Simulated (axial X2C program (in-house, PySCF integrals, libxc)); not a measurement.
## SrP: relativistic diatomic calculation

- system: SrP, single determinant with M_S = 3/2 and |Λ| = 0 (not the lowest found).
- method: PBE0, spin-free X2C-1e, Sr dyall-cv3z, P dyall-v3z (cores contracted) (axial X2C program (in-house, PySCF integrals, libxc))

The input:
```
{"zs": [38, 15], "q": 0, "bas": ["dyall-cv3z", "dyall-v3z"], "levels": ["PBE0", "HF", "r2SCAN0"], "cc": true, "r0": 2.59, "thr": -2.0, "nmax": 90, "npts": 10, "nst": 2, "ntry": 6}
```

The line is the task of a batch: nuclear charges, charge, bases, the levels to run, a first guess of the distance and further settings. This report covers PBE0 without spin-orbit coupling. The log is that of the reference distance 2.648 Å.

Hardware: 1 CPU thread, shared host.

The run was one of a batch that the task file lists, launched with:
```bash
python <driver script> task.json out
```

Log:
```
spin-free X2C-1e  PBE0
basis functions 179  fitting functions 975  grid points 5085
iter        total energy     max residual
   1      -3520.354101144     7.16e-01
   2      -3520.984010593     7.40e-03
   3      -3520.984577868     8.28e-03
   4      -3520.986310289     5.17e-04
   5      -3520.986320896     3.75e-04
   6      -3520.986323691     9.32e-05
   7      -3520.986324373     4.56e-05
   8      -3520.986324637     1.91e-05
   9      -3520.986324684     3.93e-06
  10      -3520.986324688     1.78e-06
  11      -3520.986324688     6.31e-07
converged
one-electron -5099.56268592  Coulomb 1593.54673203  exact exchange -31.69284801  xc functional -97.18651456  nuclear repulsion 113.90899178
```

The points of the curve:

| R (Å) | E (hartree) | dipole (D; origin at the first atom, positive when the second is positive) | highest filled (eV) | lowest empty (eV) |
| --- | --- | --- | --- | --- |
| 2.304 | −3520.933109 | −3.21 | −3.65 | −3.15 |
| 2.410 | −3520.957542 | −3.35 | −3.71 | −2.96 |
| 2.489 | −3520.970504 | −3.48 | −3.76 | −2.83 |
| 2.569 | −3520.979866 | −3.63 | −3.81 | −2.71 |
| 2.648 | −3520.986325 | −3.79 | −3.86 | −2.60 |
| 2.741 | −3520.990992 | −3.99 | −3.92 | −2.48 |
| 2.833 | −3520.993274 | −4.20 | −3.97 | −2.36 |
| 2.953 | −3520.993658 | −4.48 | −4.04 | −2.23 |
| 3.098 | −3520.991495 | −4.78 | −4.12 | −2.24 |

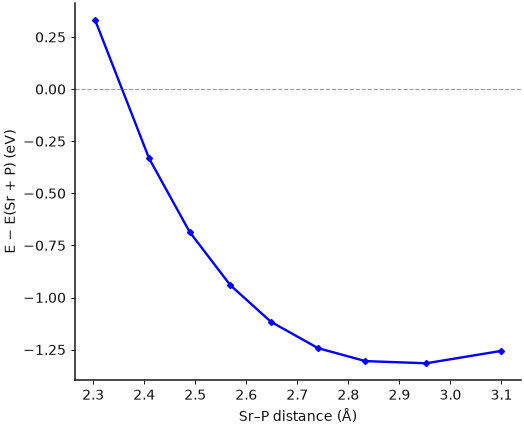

*Energy at 9 bond lengths, for one set of occupations held fixed; the line joins the points.*

A polynomial of degree 4 through 6 points gives rₑ = 2.910 Å, ωₑ = 227.7 cm⁻¹, ωₑxₑ = 0.94 cm⁻¹ and Bₑ = 0.08690 cm⁻¹. The minimum lies 1.32 eV below Sr + P, each computed as one determinant at the same level.

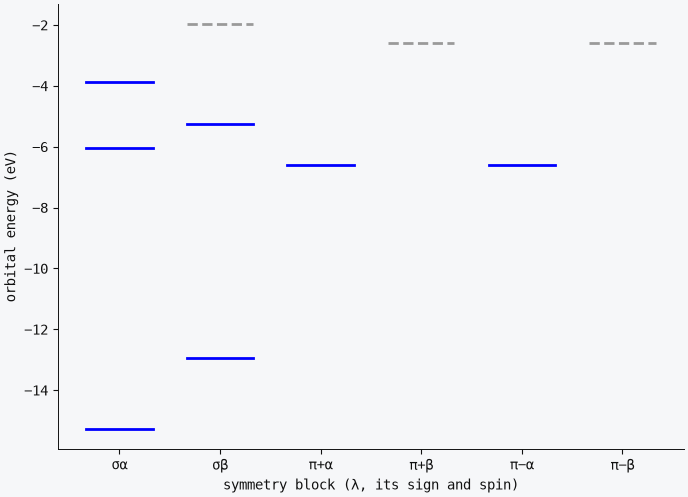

*Orbital energies near the frontier at 2.65 Å, filled (solid) and empty (dashed); a label such as π−α means λ = −1 and α spin.*

The highest filled orbital (σα; 71 % Sr s, 13 % Sr p) lies at −3.86 eV, the lowest empty one (π−β; 73 % P p, 16 % Sr d) at −2.60 eV.

Key numbers:

- outcome: converged
- bond length rₑ: 2.910 Å
- ωₑ: 227.7 cm⁻¹
- energy at the minimum: −3520.99379 hartree
- depth below the fragments: 1.32 eV
- largest ⟨S²⟩ along the curve: 3.76
- wall time: 3.9 s

Remarks:

Caveats: 9 of the 10 points asked for were kept.
